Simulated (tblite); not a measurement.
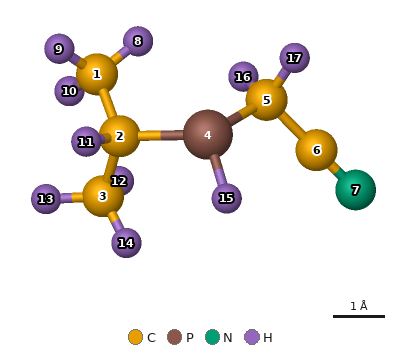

Starting structure of C₅H₁₀NP. Style: ball-and-stick. Shown at a tilt.

The calculation used GFN2-xTB geometry optimisation, gas phase (tblite).

```xyz
17

C    -1.1798    1.3516   -0.4670
C    -0.9652    0.2846    0.5596
C    -1.5427   -1.0068    0.0044
P     0.7704    0.1063    1.1129
C     2.0275    0.2228   -0.1951
C     2.7944   -1.0258   -0.3114
N     3.3946   -2.0139   -0.4091
H    -0.2580    1.7280   -0.9353
H    -1.8014    2.1446   -0.0036
H    -1.8033    0.9073   -1.2843
H    -1.6182    0.5446    1.4382
H    -1.1961   -1.0458   -1.0406
H    -2.6639   -0.8379   -0.0091
H    -1.2635   -1.8870    0.5978
H     0.9014   -1.0261    1.9827
H     1.6461    0.5268   -1.1654
H     2.7507    1.0387    0.1155
```

Predict the outcome.

After 127 geometry steps the energy has fallen by 156.6 kJ/mol. The largest move after the best rigid fit is that of N7, 1.18 Å. Largest moves by element: N 1.18 Å, H 0.88 Å, C 0.70 Å, P 0.60 Å. Near-neighbour distances that change, for instance: P4–C5 1.818 → 1.888 Å, C2–P4 1.830 → 1.876 Å, C3–H13 1.134 → 1.089 Å, C5–C6 1.470 → 1.430 Å. Among the angles between lasting bonds that change: C5–P4–H15 115.1° → 95.0°, C2–P4–H15 110.3° → 94.8°, C2–P4–C5 115.6° → 102.0°. Among other motions, groups turn about C1–C2 by about 55°. Cost: 0.7 s on 1 thread of AMD EPYC 9R45 96-Core Processor, with other jobs on the host.

The structure at the end:

```xyz
17

C    -1.3478    1.4099   -0.4109
C    -0.9243    0.2783    0.5231
C    -1.0077   -1.0782   -0.1662
P     0.7396    0.6771    1.2931
C     1.9325    0.2489   -0.1067
C     2.1062   -1.1621   -0.2627
N     2.2454   -2.2946   -0.3517
H    -0.7014    1.4580   -1.2863
H    -1.3025    2.3686    0.1029
H    -2.3675    1.2514   -0.7562
H    -1.6046    0.2755    1.3867
H    -0.4077   -1.0993   -1.0737
H    -2.0406   -1.2861   -0.4419
H    -0.6613   -1.8768    0.4874
H     0.8664   -0.5597    1.9439
H     1.5698    0.7017   -1.0334
H     2.8986    0.6995    0.1427
```

After the run, drawn alike:

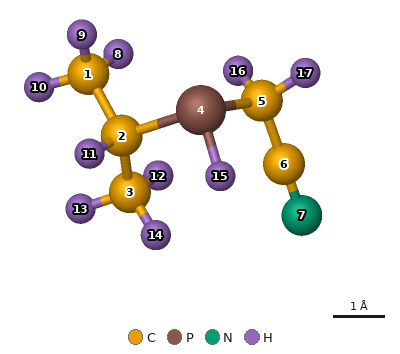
